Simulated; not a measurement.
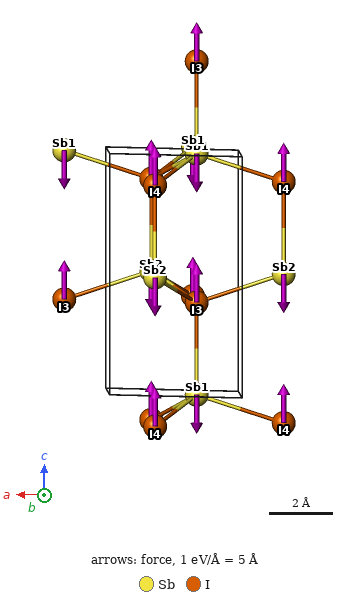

Starting geometry of solid SbI (built on the wurtzite_186 type) (coarse preliminary run) with the computed forces as purple arrows. Style: ball-and-stick. Shown: the cell of the calculation, from a free direction.

Case: wurtzite type (P6_3mc, No. 186).

Level of theory: DFT PBE, scalar-relativistic, plane waves, PAW.

The input:
```yaml
crystal:
  lattice:
    - [4.814676, 0.0, 0.0]
    - [-2.4073379999, 4.1696317269, 0.0]
    - [0.0, 0.0, 7.7105375786]
  atoms:
    - { symbol: Sb, position: [0.3333333333, 0.6666666667, 0.0] }
    - { symbol: Sb, position: [0.6666666667, 0.3333333333, 0.5] }
    - { symbol: I, position: [0.3333333333, 0.6666666667, 0.3821] }
    - { symbol: I, position: [0.6666666667, 0.3333333333, 0.8821] }
basis:
  ecutwfc: 420
kpoints:
  mp_grid: { grid: [6, 6, 2] }
hamiltonian:
  xc: pbe
scf:
  occupations: { method: gaussian, width: 0.1 }
  lower_state_search: "off"
output:
  forces: true
  stress: true
  eigenvalues: true
relax:
  adjacent_minimum: "off"
  f_tol: 0.04
  max_steps: 70
  cell: { stress_tol: 0.4 }
```

Command:
```bash
dft run input.yaml --threads 1 --pin off --max-ram 2560MiB --backend cpu --events-out ev --progress --plain --runs-dir out
```

Q: Is this structure relaxed? If not, where do the atoms go?

A: It isn't relaxed: the largest force vector, on Sb atoms, is 0.25 eV/Å. The atoms end up moving mostly along the starting forces (cosine between the two patterns 1.00). The largest moves relative to the cell, 0.22 Å, are those of Sb1, Sb2, I3 and I4. I3 goes along +c. Largest moves by element: I 0.22 Å, Sb 0.22 Å. The volume changes by +51.4 %, with a = b 4.815 → 5.120 Å (+6.3 %), c 7.711 → 10.323 Å (+33.9 %). Some distances before and after: Sb1–I3 2.946 → 4.386 Å, Sb1–I4 2.925 → 3.056 Å. Near contacts open: Sb1–I3 (2.95 → 4.39 Å), Sb2–I4 (2.95 → 4.39 Å). Bond angles that change, for instance: I4–Sb1–I4 110.8° → 113.8°, Sb1–I4–Sb1 110.8° → 113.8°. The space group stays P6_3mc (No. 186). The energy falls by 414 meV per atom in 9 accepted moves (11 points after the start). Largest force component: 0.25 eV/Å at the start, 0.037 eV/Å at the end. Pressure: 8.89 GPa at the start and 0.00 GPa at the end. The SCF was repeated twice at an unchanged geometry on a basis and grid sized afresh for the cell, which shifted the energy by 16.0 meV per atom at most.

Limits of the set-up: the k-point mesh may be coarse for a cell with partly filled bands.

Cost: the PBE cell relaxation behind this (4 atoms in its input) took 56 s of wall time on one thread of Intel Xeon 6975P-C (Granite Rapids), with a peak memory of 0.5 GiB. The host was shared, so the time is rough. The program was a development build.
